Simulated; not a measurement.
## Single-point calculation, with input and output: Si2H4F2

System: Si2H4F2, SMILES F[SiH](F)[SiH3].
Method: PBE0/cc-pVDZ, RKS.

The geometry comes from this level: PBE0-D4/def2-TZVP.

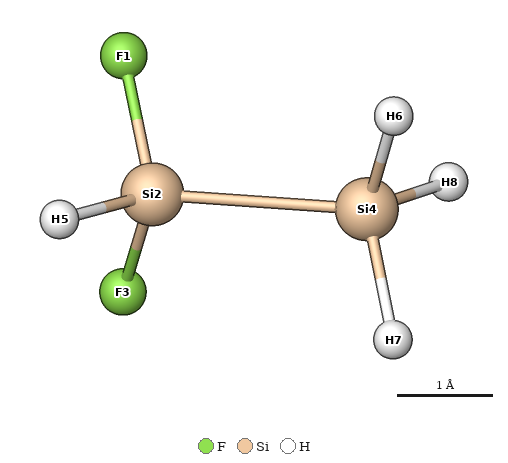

The structure as given in the input (ball-and-stick view, seen at a tilt; atoms are numbered from 1 in the order of the input).

## Input
```yaml
crystal:
  periodic: [false, false, false]
  atoms:
    - {symbol: F, position_ang: [0.971900, -1.046400, 1.729500]}
    - {symbol: Si, position_ang: [1.061800, -0.320500, 0.314000]}
    - {symbol: F, position_ang: [1.618700, -1.392500, -0.725000]}
    - {symbol: Si, position_ang: [-1.075200, 0.372800, -0.346900]}
    - {symbol: H, position_ang: [2.081000, 0.748800, 0.431800]}
    - {symbol: H, position_ang: [-1.595200, 1.352300, 0.642900]}
    - {symbol: H, position_ang: [-0.983200, 1.025300, -1.679300]}
    - {symbol: H, position_ang: [-1.987700, -0.796800, -0.422700]}
basis:
  gaussian: {orbitals: cc-pVDZ}
hamiltonian: {xc: pbe0}
accuracy: high
output: {orbitals: {seedname: orbitals}}
```

Hardware: 1 thread of Intel Xeon (Granite Rapids), 32 GiB of memory available, shared host.

Launch command:
```bash
dft run job.yaml --threads 1 --pin off --max-ram 3480MiB --events-out events.jsonl --progress --plain --runs-dir runs
```

## Log
```
Functional definition: PBE0
  name "PBE0"
  parameter a = 0.25
  parameter kappa = 0.804
  parameter beta = 0.06672455060314922
  exchange = (1 - a)*pbe_x(kappa = kappa, mu = beta*pi^2/3) + a*exact_x
  correlation = pbe_c(beta = beta)
1906 factors; integrals over basis functions are off by at most 3.9e-9 eV
mean field evaluation 1: about -21242.6509 eV, gradient 3.7e1 eV
mean field evaluation 2: about -21240.3104 eV, gradient 5.5e1 eV
mean field evaluation 4: about -21244.7632 eV, gradient 5.4e-1 eV
mean field evaluation 8: about -21244.9070 eV, gradient 5.0e-2 eV
mean field evaluation 16: about -21244.9070 eV, gradient 3.6e-6 eV
mean field -21244.90702652 eV, -780.7359329094 hartree, gradient 5.6e-8 eV, S^2 0.000000; 0 other end points of the search recorded, 0 dependent functions left out
reference -21244.90702919 eV, -780.7359330076 hartree; 25, 25 occupied and 59, 59 virtual orbitals, 1906 factors
Total energy: -21244.90702919 eV, -780.7359330076 hartree
```

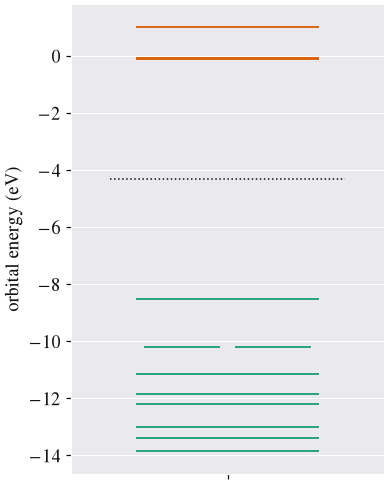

Orbital energies near the frontier; the dotted line parts filled from empty levels, and levels within 0.02 eV of each other stand side by side. Highest filled −8.52 eV, lowest empty −0.10 eV, 8.42 eV apart.

## Results in brief

| quantity | value |
| --- | --- |
| outcome | converged |
| total energy | −780.735933 hartree |
| basis functions | 84 |
| SCF solution under orbital rotations | stable |
| HOMO | −8.52 eV |
| LUMO | −0.10 eV |
| wall time | 4.2 s |
| peak memory | 0.3 GiB |
